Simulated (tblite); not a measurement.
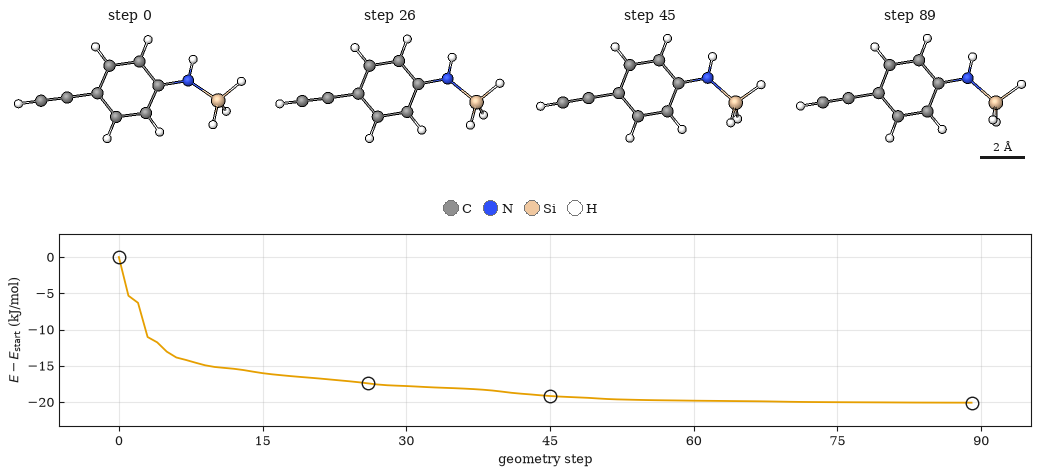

Frames of a relaxation of C8H9NSi, marked on the history of the run. The picture is a ball-and-stick view, seen face on.

Theory: tblite, GFN2-xTB geometry optimisation, gas phase. 

Q: Describe the path.

A: The largest move after the best rigid fit is that of an H atom, 0.71 Å. Largest moves by element: H 0.71 Å, Si 0.15 Å, C 0.13 Å, N 0.11 Å. Near-neighbour distances that change, for instance: N–Si 1.669 → 1.731 Å, C–N 1.402 → 1.377 Å, C–C 1.401 → 1.378 Å, H–Si 1.483 → 1.461 Å. Bond angles that change, for instance: C–N–Si 136.9° → 128.8°, Si–N–H 111.1° → 118.5°, N–Si–H 107.2° → 103.0°. Among other motions, torsion angles change about N–Si by about 25°. The energy falls by 20.1 kJ/mol in 89 geometry steps. From step 0 to 26: an H atom moves most (0.21 Å), energy −17.4 kJ/mol. From step 26 to 45: an H atom moves most (0.33 Å), energy −1.74 kJ/mol. From step 45 to 89: an H atom moves most (0.21 Å), energy −0.92 kJ/mol.

| step | E − E(0), kJ/mol |
| --- | --- |
| 0 | 0.00 |
| 1 | -5.33 |
| 2 | -6.31 |
| 3 | -11.03 |
| 4 | -11.76 |
| 5 | -13.04 |
| 6 | -13.85 |
| 7 | -14.19 |
| 8 | -14.57 |
| 9 | -14.93 |
| 10 | -15.16 |
| 14 | -15.80 |
| 18 | -16.43 |
| 22 | -16.88 |
| 27 | -17.58 |
| 31 | -17.85 |
| 35 | -18.08 |
| 39 | -18.41 |
| 43 | -18.95 |
| 47 | -19.30 |
| 52 | -19.63 |
| 56 | -19.74 |
| 60 | -19.81 |
| 64 | -19.86 |
| 68 | -19.92 |
| 72 | -19.99 |
| 77 | -20.03 |
| 81 | -20.05 |
| 85 | -20.07 |
| 89 | -20.08 |

The GFN2-xTB geometry optimisation behind this (19 atoms in its input) took 1.3 s of wall time on one thread of Arm Neoverse N1, with a peak memory of 0.18 GiB. The host was shared with other jobs, which can slow a run.
